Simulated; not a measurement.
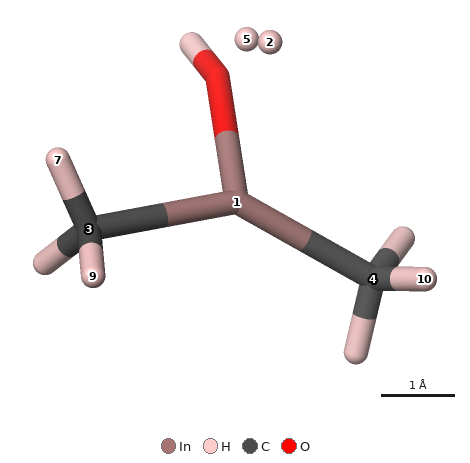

Fig. 1: The structure as given in the input (stick view, seen at a tilt; atoms are numbered from 1 in the order of the input). Sticks mark near contacts. Bond lengths as drawn: C–H 1.09 Å, C–In 2.25 to 2.26 Å, H–O 0.96 Å and In–O 2.43 Å.

Geometry relaxation of C2H9InO

C2H9InO, computed with UKS PBE0-D4/def2-SVP.

The input holds or restrains some coordinates. It belongs to a series of runs on one base structure; here: pulled along the bonds that form and break, towards end A. Figures and captions count atoms from 1; the log counts them from 0 in places.

## Input file
```yaml
crystal:
  periodic: [false, false, false]
  atoms:
    - { symbol: In, position_ang: [-0.0585, 0.1559, 0.2529] }
    - { symbol: H, position_ang: [2.0958, -0.5866, 0.3762] }
    - { symbol: C, position_ang: [0.0217, 2.2559, -0.5652] }
    - { symbol: C, position_ang: [-1.3875, -1.2367, 1.4219] }
    - { symbol: H, position_ang: [1.8319, -0.987, -0.4822] }
    - { symbol: O, position_ang: [0.992, -1.2762, -1.4043] }
    - { symbol: H, position_ang: [1.0435, 2.4495, -0.8813] }
    - { symbol: H, position_ang: [-0.6452, 2.3039, -1.4223] }
    - { symbol: H, position_ang: [-0.2847, 2.9782, 0.1861] }
    - { symbol: H, position_ang: [-1.1573, -1.1883, 2.4817] }
    - { symbol: H, position_ang: [-2.4282, -0.9666, 1.2527] }
    - { symbol: H, position_ang: [-1.1895, -2.2358, 1.0425] }
    - { symbol: H, position_ang: [1.1658, -1.6662, -2.2586] }
magnetization:
  spin_polarized: true
basis:
  gaussian: { orbitals: def2-SVP }
hamiltonian:
  xc: pbe0
  dispersion: d4
relax:
  f_tol: 0.15
  max_steps: 25
  restrain:
    - { distance: [0, 5], at: 3.38, k: 30.0 }
    - { distance: [4, 1], at: 1.92, k: 30.0 }
    - { distance: [0, 1], at: 1.73, k: 30.0 }
    - { distance: [4, 5], at: 0.97, k: 30.0 }
output:
  orbitals: {}
```

Machine: 4 threads of Arm Neoverse N1, 16 GiB of memory available, shared host.

Run as:
```bash
dft run input.yaml --threads 4 --pin off --max-ram 5120MiB --backend cpu --events-out ev --progress --plain --runs-dir out
```

## What the program printed
```
The last accepted step is kept in [file] (removed where the run ends without a failure and the disk answers)
Engine: dft, aarch64-unknown-linux-gnu
Functional definition: PBE0
  parameter a = 0.25
  parameter kappa = 0.804
  parameter beta = 0.06672455060314922
  exchange = (1 - a)*pbe_x(kappa = kappa, mu = beta*pi^2/3) + a*exact_x
  correlation = pbe_c(beta = beta)
1327 factors; integrals over basis functions are off by at most 3.6e-4 eV
mean field evaluation 1: about -9418.3989 eV, gradient 5.4e1 eV
mean field evaluation 2: about -9384.1768 eV, gradient 1.0e2 eV
mean field evaluation 4: about -9431.4619 eV, gradient 5.5e0 eV
mean field evaluation 8: about -9431.6162 eV, gradient 6.1e-2 eV
mean field evaluation 16: about -9431.6162 eV, gradient 5.0e-5 eV
mean field -9431.61622946 eV, -346.6055034536 hartree, gradient 5.0e-5 eV, S^2 0.000000; 0 other end points of the search recorded, 0 dependent functions left out
the calculation of the forces begins
reference -9431.61626863 eV, -346.6055048929 hartree; 25, 25 occupied and 88, 88 virtual orbitals, 1327 factors
relax step   1: F+E_penalty+E_count = -9431.79737729 eV  Δ(F+E_penalty+E_count) = +0.000e0 eV  max|allowed force component| = 1.690e0 eV/Å  E_restraint = 32.73919371 eV  max|allowed force component, restraints' pulls added| = 3.209e1 eV/Å  Δτ_max = 0.0000 Å  (29 SCF iters, accepted)
  distance In 0 - O 5 = 2.4292 Å
  distance H 4 - H 1 = 0.9833 Å
  distance In 0 - H 1 = 2.2820 Å
  distance H 4 - O 5 = 1.2804 Å
these checks for a lower state are left out or cut short: starts, cluster_reference, orbital_swaps, neighbouring_geometries, increment
1327 factors; integrals over basis functions are off by at most 7.5e-4 eV
mean field -9431.61859118 eV, -346.6055902451 hartree, gradient 1.1e-5 eV, S^2 0.000000; 0 other end points of the search recorded, 0 dependent functions left out
[... from here on the field's lines of each further geometry are left out, up to the last ...]
relax step   2: F+E_penalty+E_count = -9431.79452730 eV  Δ(F+E_penalty+E_count) = +2.850e-3 eV  max|allowed force component| = 7.005e0 eV/Å  E_restraint = 15.82645999 eV  max|allowed force component, restraints' pulls added| = 2.194e1 eV/Å  Δτ_max = 0.1949 Å  (35 SCF iters, accepted)
relax step   3: F+E_penalty+E_count = -9432.14384877 eV  Δ(F+E_penalty+E_count) = -3.493e-1 eV  max|allowed force component| = 5.097e0 eV/Å  E_restraint = 5.76230921 eV  max|allowed force component, restraints' pulls added| = 9.659e0 eV/Å  Δτ_max = 0.1949 Å  (30 SCF iters, accepted)
relax step   4: F+E_penalty+E_count = -9432.22573103 eV  Δ(F+E_penalty+E_count) = -8.188e-2 eV  max|allowed force component| = 3.011e0 eV/Å  E_restraint = 1.04666255 eV  max|allowed force component, restraints' pulls added| = 4.954e0 eV/Å  Δτ_max = 0.1919 Å  (31 SCF iters, accepted)
relax step   5: F+E_penalty+E_count = -9432.47706663 eV  Δ(F+E_penalty+E_count) = -2.513e-1 eV  max|allowed force component| = 1.566e0 eV/Å  E_restraint = 0.08170238 eV  max|allowed force component, restraints' pulls added| = 1.160e0 eV/Å  Δτ_max = 0.1943 Å  (30 SCF iters, accepted)
relax step   6: F+E_penalty+E_count = -9432.74357920 eV  Δ(F+E_penalty+E_count) = -2.665e-1 eV  max|allowed force component| = 8.499e-1 eV/Å  E_restraint = 0.01974351 eV  max|allowed force component, restraints' pulls added| = 8.499e-1 eV/Å  Δτ_max = 0.2000 Å  (30 SCF iters, accepted)
relax step   7: F+E_penalty+E_count = -9432.79363592 eV  Δ(F+E_penalty+E_count) = -5.006e-2 eV  max|allowed force component| = 1.394e0 eV/Å  E_restraint = 0.01726988 eV  max|allowed force component, restraints' pulls added| = 1.394e0 eV/Å  Δτ_max = 0.1952 Å  (29 SCF iters, accepted)
relax step   8: F+E_penalty+E_count = -9432.87643756 eV  Δ(F+E_penalty+E_count) = -8.280e-2 eV  max|allowed force component| = 3.100e-1 eV/Å  E_restraint = 0.00376020 eV  max|allowed force component, restraints' pulls added| = 2.934e-1 eV/Å  Δτ_max = 0.1998 Å  (28 SCF iters, accepted)
the calculation of the forces begins
reference -9432.73662814 eV, -346.6466773455 hartree; 25, 25 occupied and 88, 88 virtual orbitals, 1327 factors
relax step   9: F+E_penalty+E_count = -9432.89548479 eV  Δ(F+E_penalty+E_count) = -1.905e-2 eV  max|allowed force component| = 2.755e-1 eV/Å  E_restraint = 0.00507061 eV  max|allowed force component, restraints' pulls added| = 1.493e-1 eV/Å  Δτ_max = 0.2000 Å  (29 SCF iters, accepted)
```

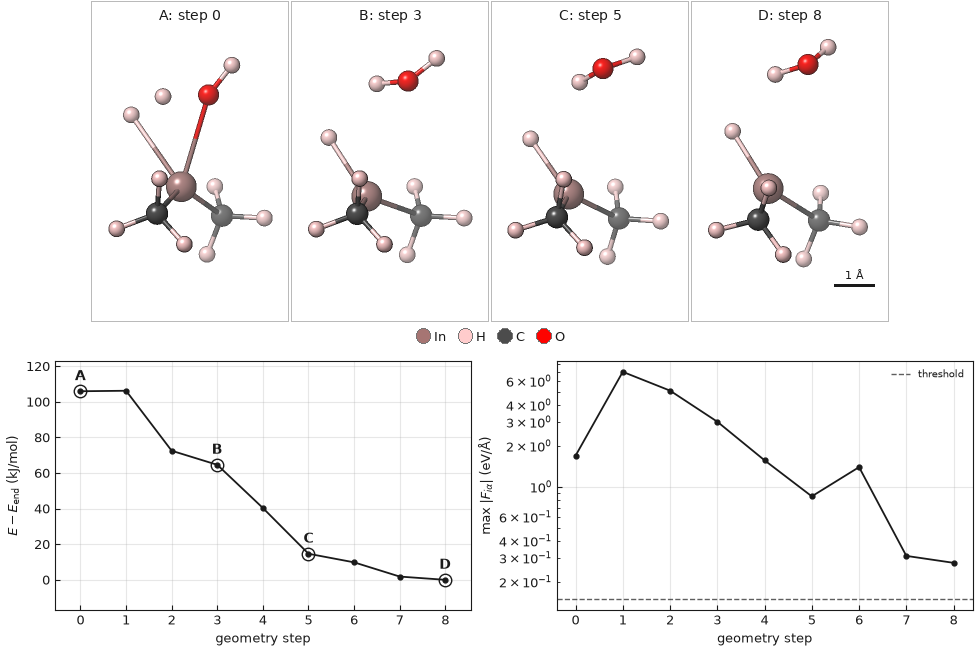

Fig. 2: Frames of the restrained relaxation (ball-and-stick view, seen at an oblique angle) above the curves, on which the letters mark them (the first geometry is step 0 here and step 1 in the log).

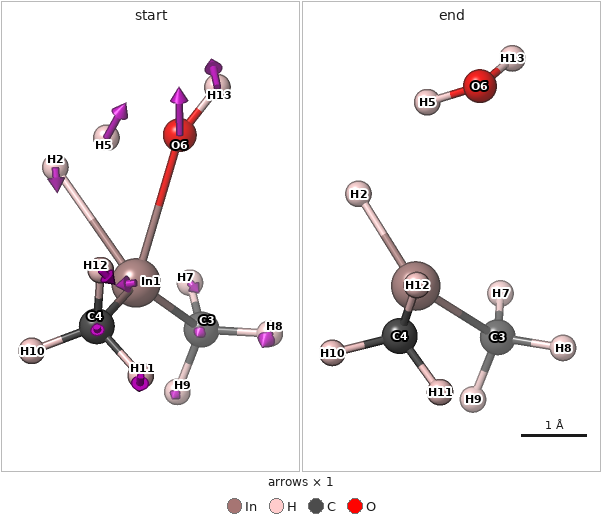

Fig. 3: Before (left) and after (right) the restrained relaxation, at one scale (ball-and-stick view, seen at an oblique angle). The pink arrows give the displacements, at true length. The largest move after the best rigid fit is that of O6, 0.82 Å. Largest moves by element: O 0.82 Å, H 0.75 Å, In 0.37 Å, C 0.27 Å. Distances before and after: In1–O6 2.429 → 3.366 Å, In1–H2 2.282 → 1.741 Å, H5–O6 1.280 → 0.971 Å, In1–C3 2.255 → 2.161 Å. New bonds form: H5–O6 (1.28 → 0.97 Å), In1–H2 (2.28 → 1.74 Å). Bonds break: In1–O6 (2.43 → 3.37 Å). Among the angles that change: C3–In1–C4 141.7° → 126.6°, H2–In1–C3 106.8° → 116.7°, H2–In1–C4 109.1° → 116.8°. The energy falls by 106.0 kJ/mol in 8 geometry steps. Largest force component: 1.7 eV/Å at the start, 0.28 eV/Å at the end. (Atoms are counted from 1 in the order of the input.)

```
  distance In 0 - O 5 = 3.3657 Å
  distance H 4 - H 1 = 1.9238 Å
  distance In 0 - H 1 = 1.7409 Å
  distance H 4 - O 5 = 0.9706 Å
1327 factors; integrals over basis functions are off by at most 3.7e-4 eV
mean field -9432.73659102 eV, -346.6466759815 hartree, gradient 6.3e-6 eV, S^2 0.000000; 1 other end points of the search recorded, 0 dependent functions left out
the calculation of the forces begins
reference -9432.73662814 eV, -346.6466773455 hartree; 25, 25 occupied and 88, 88 virtual orbitals, 1327 factors
Total energy: -9432.89552190 eV, -346.6525165838 hartree
Atom 0 at     0.159285     0.256355     0.537133 Å, force    -0.111525    -0.168923    -0.263569 eV/Å
Atom 1 at     1.778659    -0.382577     0.549479 Å, force     0.275536    -0.048039     0.103546 eV/Å
Atom 2 at    -0.118891     2.176152    -0.415305 Å, force    -0.028999     0.045369     0.019792 eV/Å
Atom 3 at    -1.374211    -0.965666     1.438415 Å, force    -0.038583    -0.073266     0.008011 eV/Å
Atom 4 at     1.827211    -1.572006    -0.961743 Å, force    -0.024899    -0.092214    -0.039310 eV/Å
Atom 5 at     1.348105    -1.935267    -1.723717 Å, force    -0.013824     0.274285     0.124242 eV/Å
Atom 6 at     0.805415     2.493712    -0.915468 Å, force     0.018418     0.030884    -0.031215 eV/Å
Atom 7 at    -0.933631     2.134332    -1.153546 Å, force    -0.005586    -0.021143    -0.003908 eV/Å
Atom 8 at    -0.388693     2.935126     0.335409 Å, force    -0.003615     0.011884     0.006181 eV/Å
Atom 9 at    -1.147008    -1.142370     2.501062 Å, force    -0.012599     0.017473     0.003262 eV/Å
Atom 10 at    -2.377638    -0.526729     1.352083 Å, force     0.003582     0.023905     0.017540 eV/Å
Atom 11 at    -1.371642    -1.945065     0.932431 Å, force     0.004643     0.037471     0.011944 eV/Å
Atom 12 at     1.792840    -1.525999    -2.476133 Å, force    -0.062549    -0.037686     0.043483 eV/Å
Dipole moment:     0.124177     0.303081    -0.012634 e Å
```

## Trajectory as extended XYZ (Å, eV, eV/Å), 9 frames, from step=1 to step=9
```
13
Properties=species:S:1:pos:R:3:forces:R:3 step=1 energy=-9431.79738
In   -0.0585    0.1559    0.2529    0.6183  -0.6346  -0.7877
H     2.0958   -0.5866    0.3762   -0.4971   0.4417   0.4286
C     0.0217    2.2559   -0.5652    0.0180  -1.2528   0.5387
C    -1.3875   -1.2367    1.4219    0.7402   0.8356  -0.7474
H     1.8319   -0.9870   -0.4822   -0.6752  -0.2929  -0.8530
O     0.9920   -1.2762   -1.4043   -0.0883   0.8220   1.6896
H     1.0435    2.4495   -0.8813    0.3715   0.0266  -0.0895
H    -0.6452    2.3039   -1.4223   -0.2834  -0.0146  -0.3264
H    -0.2847    2.9782    0.1861   -0.1375   0.2513   0.3206
H    -1.1573   -1.1883    2.4817    0.1485   0.0785   0.4304
H    -2.4282   -0.9666    1.2527   -0.3402   0.1164  -0.0577
H    -1.1895   -2.2358    1.0425    0.0996  -0.3481  -0.1540
H     1.1658   -1.6662   -2.2586    0.0254  -0.0291  -0.3921
13
Properties=species:S:1:pos:R:3:forces:R:3 step=2 energy=-9431.79453
In   -0.0191    0.2264    0.3902    0.9458  -0.8864  -0.7004
H     2.0122   -0.4754    0.5127   -1.0884   0.3798  -0.0353
C     0.0219    2.2481   -0.5607   -0.0590  -0.8764   0.4971
C    -1.3819   -1.2303    1.4177    0.5001   0.8519  -0.4645
H     1.7756   -1.0588   -0.6409   -1.1271  -0.8961  -2.3643
O     1.0730   -1.3656   -1.4762   -0.5984   2.8734   7.0048
H     1.0454    2.4491   -0.8814    0.2406  -0.0084  -0.0071
H    -0.6466    2.3029   -1.4234   -0.1999  -0.0983  -0.1184
H    -0.2855    2.9794    0.1879   -0.0810   0.2725   0.1538
H    -1.1564   -1.1876    2.4838    0.0476  -0.0158   0.3154
H    -2.4294   -0.9656    1.2521   -0.1792   0.0804  -0.0256
H    -1.1884   -2.2369    1.0413    0.1694  -0.1309  -0.1590
H     1.1791   -1.6857   -2.3030    1.4295  -1.5457  -4.0966
13
Properties=species:S:1:pos:R:3:forces:R:3 step=3 energy=-9432.14385
In    0.0214    0.2948    0.5266    0.9636  -1.1616  -0.9450
H     1.8960   -0.3658    0.6244   -1.0719   0.4969   0.1831
C     0.0211    2.2409   -0.5548   -0.0915  -0.5497   0.5226
C    -1.3770   -1.2207    1.4146    0.3650   0.8270  -0.1897
H     1.7614   -1.1493   -0.8040    0.4863  -0.4146  -1.2636
O     1.1360   -1.4367   -1.5088   -2.2397   1.6222   5.0965
H     1.0467    2.4485   -0.8805    0.1079  -0.0402   0.0659
H    -0.6484    2.3007   -1.4226   -0.1411  -0.1899   0.0603
H    -0.2860    2.9833    0.1883   -0.0360   0.3275   0.0025
H    -1.1568   -1.1887    2.4867   -0.0702  -0.1101   0.2349
H    -2.4305   -0.9646    1.2523   -0.0706   0.0727  -0.0024
H    -1.1856   -2.2351    1.0395    0.2314   0.1191  -0.1541
H     1.2017   -1.7073   -2.3615    1.5670  -0.9993  -3.6111
13
Properties=species:S:1:pos:R:3:forces:R:3 step=4 energy=-9432.22573
In    0.0485    0.3664    0.6617    0.1710  -1.2180  -1.4266
H     1.7502   -0.2660    0.6994   -0.2054   0.2494   0.3238
C     0.0188    2.2337   -0.5401   -0.0818  -0.2317   0.5120
C    -1.3696   -1.2007    1.4156    0.2317   0.6807   0.0700
H     1.7997   -1.2214   -0.9189    1.4571   0.3405  -0.3625
O     1.1764   -1.5488   -1.5488   -3.0108  -0.1947   2.6598
H     1.0457    2.4454   -0.8755   -0.0152  -0.0813   0.1375
H    -0.6511    2.2919   -1.4138   -0.0929  -0.2852   0.2262
H    -0.2855    2.9962    0.1867   -0.0113   0.3959  -0.1012
H    -1.1612   -1.1939    2.4937   -0.1726  -0.1710   0.1966
H    -2.4295   -0.9610    1.2541    0.0139   0.0995   0.0178
H    -1.1764   -2.2209    1.0351    0.2972   0.3882  -0.1521
H     1.2338   -1.7208   -2.4488    1.4189   0.0276  -2.1010
13
Properties=species:S:1:pos:R:3:forces:R:3 step=5 energy=-9432.47707
In    0.0385    0.3872    0.6934   -0.3240  -0.8632  -1.1635
H     1.6679   -0.2320    0.7097    0.4537  -0.0067   0.2737
C     0.0101    2.2335   -0.5030   -0.0750  -0.0177   0.2696
C    -1.3624   -1.1585    1.4328    0.0708   0.2996   0.1037
H     1.8045   -1.2165   -0.9675   -0.2834  -0.3430  -1.5656
O     1.2132   -1.7389   -1.5650   -0.5706  -0.1730   0.7944
H     1.0370    2.4308   -0.8551   -0.0817  -0.0832   0.1453
H    -0.6608    2.2552   -1.3801   -0.0508  -0.2157   0.2548
H    -0.2869    3.0434    0.1779   -0.0143   0.2291  -0.0999
H    -1.1836   -1.2101    2.5180   -0.1247  -0.0771   0.0715
H    -2.4266   -0.9444    1.2584    0.0321   0.1104   0.0271
H    -1.1395   -2.1620    1.0143    0.2218   0.4612  -0.0761
H     1.2883   -1.6876   -2.5335    0.7461   0.6792   0.9650
13
Properties=species:S:1:pos:R:3:forces:R:3 step=6 energy=-9432.74358
In    0.0473    0.3182    0.5964   -0.1964  -0.0965  -0.0417
H     1.6784   -0.2830    0.6848    0.3827  -0.0618   0.0611
C    -0.0237    2.2295   -0.4543   -0.0760  -0.1777  -0.0428
C    -1.3780   -1.0893    1.4546    0.1089   0.0855  -0.1807
H     1.8009   -1.2264   -1.0028   -0.1179  -0.2808  -0.7490
O     1.3474   -1.8872   -1.5669   -0.2816   0.1821   0.0439
H     0.9835    2.3869   -0.8730   -0.1144   0.0387  -0.0280
H    -0.7619    2.1788   -1.2737    0.0891   0.0979   0.0835
H    -0.2693    3.0885    0.1917   -0.0490  -0.1364   0.0035
H    -1.2051   -1.2338    2.5361    0.0385   0.0471  -0.1768
H    -2.4354   -0.8395    1.2838    0.0650  -0.0120  -0.0014
H    -1.1223   -2.0280    0.9263   -0.1619   0.0823   0.1785
H     1.3381   -1.6146   -2.5028    0.3130   0.2317   0.8499
13
Properties=species:S:1:pos:R:3:forces:R:3 step=7 energy=-9432.79364
In    0.0618    0.3088    0.5831   -0.0613  -0.1819  -0.2844
H     1.6960   -0.2925    0.6177    0.3653  -0.0511   0.1460
C    -0.0493    2.2168   -0.4494   -0.0954   0.0290  -0.0163
C    -1.3789   -1.0600    1.4397    0.0403  -0.0725  -0.0069
H     1.8833   -1.4004   -0.9710   -0.4792  -0.4148  -0.7340
O     1.3331   -1.9365   -1.5920    0.2596   1.0470  -0.5466
H     0.9426    2.4195   -0.8874   -0.1363   0.0083   0.0239
H    -0.8068    2.1913   -1.2533    0.0943   0.0432   0.1225
H    -0.3020    3.0415    0.2411   -0.0054  -0.1154  -0.0901
H    -1.1784   -1.1806    2.5206   -0.0424  -0.0032  -0.1809
H    -2.4324   -0.7776    1.2935    0.0858  -0.0055   0.0074
H    -1.1787   -2.0287    0.9383   -0.1067   0.1990   0.1648
H     1.4095   -1.5015   -2.4809    0.0813  -0.4821   1.3944
13
Properties=species:S:1:pos:R:3:forces:R:3 step=8 energy=-9432.87644
In    0.1560    0.2713    0.5357   -0.2252   0.0320  -0.2393
H     1.7820   -0.3468    0.5716    0.2898  -0.0549   0.0716
C    -0.1084    2.2057   -0.4191    0.1292  -0.0513  -0.0449
C    -1.3550   -0.9948    1.4096   -0.0199   0.0051  -0.0162
H     1.7965   -1.5711   -0.9138   -0.0272  -0.1171  -0.3046
O     1.3363   -1.9946   -1.6612   -0.0989   0.3100   0.2489
H     0.8417    2.4916   -0.8968   -0.0845   0.0501  -0.0113
H    -0.9013    2.1766   -1.1825    0.0104  -0.0322   0.0335
H    -0.3740    2.9819    0.3153   -0.0133  -0.0365   0.0299
H    -1.1451   -1.1379    2.4800   -0.0229  -0.0184   0.0257
H    -2.3864   -0.6305    1.2863    0.1058  -0.0006  -0.0106
H    -1.2446   -1.9695    0.9104   -0.0935  -0.0513   0.0394
H     1.6021   -1.4818   -2.4353    0.0501  -0.0349   0.1778
13
Properties=species:S:1:pos:R:3:forces:R:3 step=9 energy=-9432.89548
In    0.1593    0.2564    0.5371   -0.1115  -0.1689  -0.2636
H     1.7787   -0.3826    0.5495    0.2755  -0.0480   0.1035
C    -0.1189    2.1762   -0.4153   -0.0290   0.0454   0.0198
C    -1.3742   -0.9657    1.4384   -0.0386  -0.0733   0.0080
H     1.8272   -1.5720   -0.9617   -0.0249  -0.0922  -0.0393
O     1.3481   -1.9353   -1.7237   -0.0138   0.2743   0.1242
H     0.8054    2.4937   -0.9155    0.0184   0.0309  -0.0312
H    -0.9336    2.1343   -1.1535   -0.0056  -0.0211  -0.0039
H    -0.3887    2.9351    0.3354   -0.0036   0.0119   0.0062
H    -1.1470   -1.1424    2.5011   -0.0126   0.0175   0.0033
H    -2.3776   -0.5267    1.3521    0.0036   0.0239   0.0175
H    -1.3716   -1.9451    0.9324    0.0046   0.0375   0.0119
H     1.7928   -1.5260   -2.4761   -0.0625  -0.0377   0.0435
```

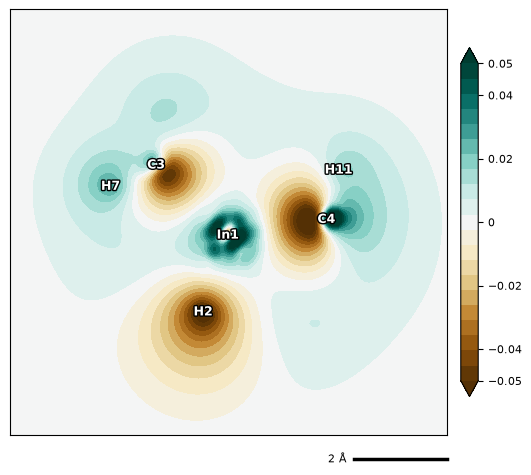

Fig. 4: The LUMO (α) on the plane of atoms H2, In1 and C4 (values in Å⁻³ᐟ²; the overall sign is arbitrary). Its weight (Hirshfeld) is mainly on In1 (70 %). Its energy is −0.98 eV.

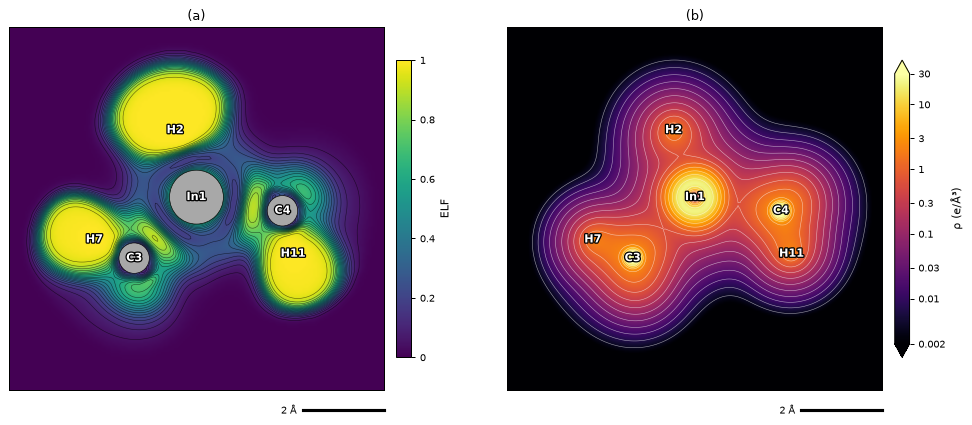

Fig. 5: (a) ELF; (b) electron density on the plane of atoms H2, In1 and C3. Grey discs, where drawn, cover atomic cores. The section cuts through In, H and C sites. C–H (1.10 Å): ρ is about 1.9 e/Å³ halfway; the ELF climbs to about 1 towards the hydrogen, as it does in any bond to H (a covalent bond by its length).

## Summary

| quantity | value |
| --- | --- |
| outcome | converged under the restraints of the input |
| total energy | −9432.8955 eV |
| mean-field energy | −9432.7366 eV |
| largest force (length of the vector) at the end, held atoms and coordinates included | 0.332 eV/Å |
| wall time | 45 s (CPU time 2.8 min) |
| peak memory | 0.38 GiB |
